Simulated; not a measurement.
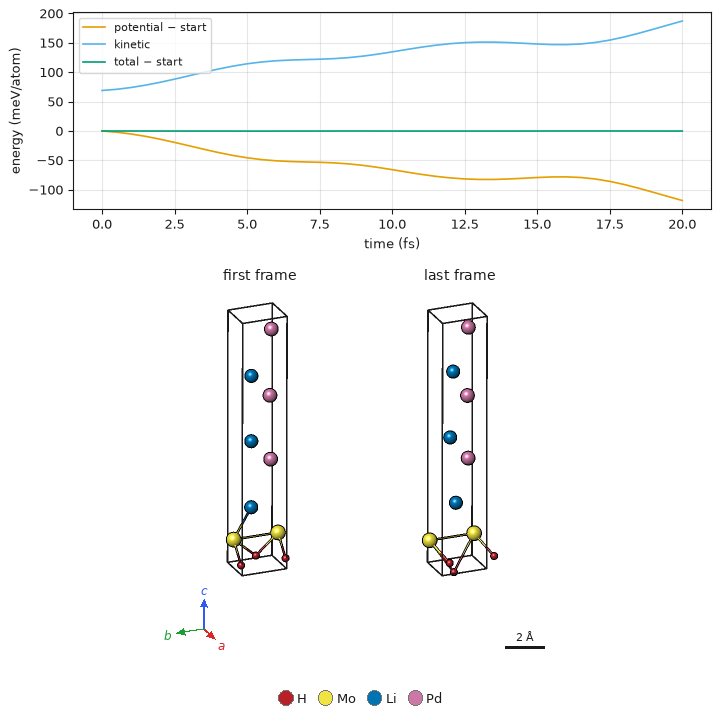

Molecular dynamics of an interface cell of composition Li$_{3}$MoH$_{2}$Pd$_{3}$ (9 atoms in the cell), 20 fs long. The picture is a ball-and-stick view of the simulation cell, seen slightly off an axis. Bonds to atoms that aren't drawn are left out.

These are results of DFT, PAW plane waves, PBE, not measurements. Settings: plane-wave cutoff 420 eV; k-point mesh 5 × 6 × 1; Gaussian smearing 0.1 eV; constant energy (NVE); velocities drawn for 600 K; time step 0.5 fs.

Input file:
```yaml
crystal:
  lattice:
    - [2.688383, 0.014444, 0.0084]
    - [0.64924, -2.586836, -0.001671]
    - [0.042651, 0.020344, 13.613624]
  atoms:
    - { symbol: H, position: [0.44039, 0.507476, 0.036411] }
    - { symbol: H, position: [0.940071, 0.00399, 0.038223] }
    - { symbol: Mo, position: [0.444264, 0.010818, 0.114263] }
    - { symbol: Li, position: [0.755712, 0.71881, 0.250681] }
    - { symbol: Li, position: [0.799094, 0.73337, 0.515094] }
    - { symbol: Li, position: [0.756433, 0.72069, 0.771425] }
    - { symbol: Pd, position: [0.082215, 0.061103, 0.38714] }
    - { symbol: Pd, position: [0.092482, 0.081816, 0.641043] }
    - { symbol: Pd, position: [0.102681, 0.056845, 0.903815] }
kpoints:
  mp_grid: { grid: [5, 6, 1] }
magnetization:
  spin_polarized: false
scf:
  occupations: { method: gaussian, width: 0.1 }
hamiltonian:
  pseudopotentials: { kind: paw }
  xc: pbe
basis:
  ecutwfc: 420
md:
  timestep: 0.5
  n_steps: 40
  ensemble: nve
  temperature: 600.0
  initial_velocities: maxwell_boltzmann
  seed: 858717
```

Launched with:
```bash
dft run input.yaml --threads 2 --pin off --max-ram 2560MiB --backend cpu --events-out ev --progress --plain --runs-dir out
```

How well is the energy conserved, and can the run be trusted?

Answer. The total energy stays between −0.14 and 0.048 meV per atom of its start. A straight-line fit has a slope that amounts to +0.051 meV per atom over 20 fs (under 0.1 % of the mean kinetic energy), and the ripple about it is 0.2 % of the kinetic energy's fluctuation. With a drift under 2 % and a ripple under 7 %, the integration is accurate. The mean temperature in the second half is 1337 K (standard deviation 111 K). It is well above the start because potential energy is released as heat. The potential energy is still drifting at the end, so the run hasn't reached equilibrium. The potential energy in the second half lies on average 84.7 meV per atom below the first frame.

Limits of the set-up: the k-point mesh is coarse for a cell with partly filled bands.

The run took 2.6 min on 2 threads of Arm Neoverse N1 (shared host), peak memory 0.46 GiB.
